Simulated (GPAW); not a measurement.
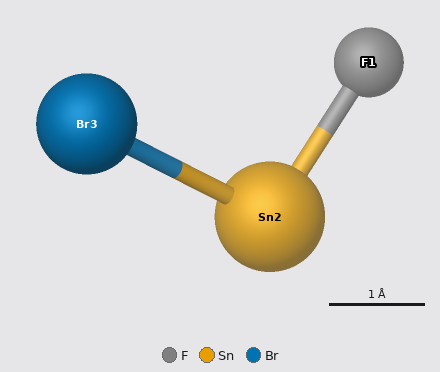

The structure as given in the input (ball-and-stick view, seen at a tilt; atoms are numbered from 1 in the order of the input). Sticks mark near contacts. Bond lengths as drawn: Br–Sn 2.51 Å and F–Sn 1.94 Å.

## Run report: SnBrF, excited-state calculation

System: SnBrF.
Method: DELTA-SCF (PBE)/plane waves, UKS, scalar-relativistic datasets (GPAW 26.7.0).

The geometry comes from this level: PBE0-D4/def2-TZVP.

The input (gs.py):
```python
import numpy as np
from ase import Atoms
from ase.units import Bohr
from gpaw import GPAW, PW
from gpaw.directmin.tools import excite
from gpaw.mom import prepare_mom_calculation

positions_bohr = np.array(
              [[ -1.782390,   2.360079,  -0.734914],
               [ -1.202811,  -1.251944,  -0.787638],
               [  2.964413,  -1.230590,   1.497419]])
system = Atoms('FSnBr', positions=positions_bohr * Bohr)
system.center(vacuum=3.5)
system.pbc = True

calculator = GPAW(mode=PW(340),
                  xc='PBE',
                  spinpol=True,
                  nbands=18,
                  maxiter=100,
                  symmetry='off',
                  occupations={'name': 'fixed-uniform'},
                  txt='gs.txt')
system.calc = calculator
e0 = system.get_potential_energy()
calculator.write('gs.gpw', mode='all')

gaps = {}
for name, spins in [('mixed', (0, 0)), ('triplet', (0, 1))]:
    calculator = GPAW('gs.gpw', txt=f'{name}.txt')
    system = calculator.get_atoms()
    f_sn = excite(calculator, 0, 1, spin=spins)
    prepare_mom_calculation(calculator, system, f_sn)
    gaps[name] = system.get_potential_energy() - e0
    print(f'{name:8} {gaps[name]:.3f} eV')
singlet = 2 * gaps['mixed'] - gaps['triplet']
print(f'Spin-purified singlet   {singlet:.3f} eV')
```

Hardware: 1 thread of AMD EPYC (Zen 3), 189 GiB of memory available, shared host.

Run as:
```bash
python gs.py > gs.log
```

Output:
```
mixed    5.260 eV
triplet  4.937 eV
Spin-purified singlet   5.584 eV
```

File mixed.txt:
```
Reading from gs.gpw
Read dipole, energy, free_energy, magmom, magmoms, non_collinear_magmom, non_collinear_magmoms
  __  _  _
 | _ |_)|_||  |
 |__||  | ||/\| - 26.7.0

units:  Angstrom and eV
cores:  1
OpenMP: False

Versions:
  Python: 3.12.14
  ASE:    3.29.0
  Numpy:  2.5.5
  Scipy:  1.18.1
  Libxc:  7.0.0

Input parameters:
  mode=PW(ecut=340.0),
  maxiter=100,
  nbands=18,
  occupations=Occupations(name='fixed-uniform'),
  parallel={},
  spinpol=True,
  symmetry=Symmetry(point_group=False, time_reversal=False),
  xc=XC(name='PBE')
Excited-state calculation with Maximum Overlap Method
  Gaussian smearing of holes and excited electrons: off

Initialization done in: 0.001 s

convergence criteria:
- Maximum [total energy] change in last 3 cyles: 0.0005 eV / valence electron
- Maximum integral of absolute [dens]ity change: 0.0001 electrons / valence electron
- Maximum integral of absolute [eigenst]ate change: 4e-08 eV^2 / valence electron
maximum number of iterations: 100

SCF iterations
|iter     |     time |      energy | eigst |  dens |  magmom |
|---------|----------|-------------|-------|-------|---------|
|iter:   1| 00:00:01 |   -1.676900 | -8.27c|       |  +0.0000|
|iter:   2| 00:00:03 |   -1.648345 | -3.42 | -1.05 |  +0.0000|
|iter:   3| 00:00:04 |   -1.727638 | -2.08 | -1.10 |  +0.0000|
|iter:   4| 00:00:06 |   -1.767547 | -2.30 | -1.28 |  -0.0000|
|iter:   5| 00:00:08 |   -1.781785 | -2.91 | -1.67 |  -0.0000|
|iter:   6| 00:00:10 |   -1.785311 | -3.71 | -2.01 |  -0.0000|
|iter:   7| 00:00:12 |   -1.786056c| -4.29 | -2.45 |  +0.0000|
|iter:   8| 00:00:13 |   -1.786133c| -5.12 | -2.91 |  -0.0000|
|iter:   9| 00:00:15 |   -1.786148c| -5.72 | -3.25 |  -0.0000|
|iter:  10| 00:00:17 |   -1.786153c| -6.42 | -3.59 |  -0.0000|
|iter:  11| 00:00:20 |   -1.786153c| -7.07 | -4.00 |  -0.0000|
|iter:  12| 00:00:21 |   -1.786153c| -7.61c| -4.48c|  -0.0000|

Converged in 12 steps
SCF loop duration: 20.952 s (1.746 s/step)
Energy contributions relative to reference atoms: (reference = -241627.021822)

Energy contributions:
  Kinetic:           6.990261
  Coulomb:          -1.256796
  Zero:              0.332315
  External:          0.000000
  Xc:               -7.851933
  Entropy:           0.000000
  Spinorbit:         0.000000
  ----------------------------
  Free energy:      -1.786153
  Extrapolated:     -1.786153

dipole moment: (0.131098, -0.431747, 0.028093)  # |e|*Ang

Total magnetic moment: (0.000000, 0.000000, -0.000000)

Local magnetic moments
|        x |        y |         z |
|----------|----------|-----------|
| 0.000000 | 0.000000 | -0.079941 |  # F    0
| 0.000000 | 0.000000 |  0.008151 |  # Sn   1
| 0.000000 | 0.000000 | -0.216295 |  # Br   2

Fermi level: inf
Eigenvalues  # (at kpt = [0.000, 0.000, 0.000])
| band index |      eig [eV] | occ [0-1] |      eig [eV] | occ [0-1] |
|------------|---------------|-----------|---------------|-----------|
|          0 |       -28.712 |     1.000 |       -28.868 |     1.000 |
|        ... |               |           |               |           |
|         10 |        -8.592 |     1.000 |        -8.663 |     1.000 |
|         11 |        -7.193 |     1.000 |        -7.292 |     1.000 |
|         12 |        -7.031 |     1.000 |        -7.183 |     1.000 |
|         13 |        -6.464 |     0.000 |        -6.865 |     1.000 |
|         14 |        -3.015 |     0.000 |        -3.048 |     0.000 |
|         15 |        -1.281 |     1.000 |        -0.802 |     0.000 |
|         16 |        -0.704 |     0.000 |        -0.599 |     0.000 |
|         17 |        -0.235 |     0.000 |         0.018 |     0.000 |

Could not find a gap
```

Results in brief:

```json
{"quantity": "outcome", "value": "converged"}
{"quantity": "wall time", "value": "66 s"}
{"quantity": "peak memory", "value": "0.38 GiB"}
```
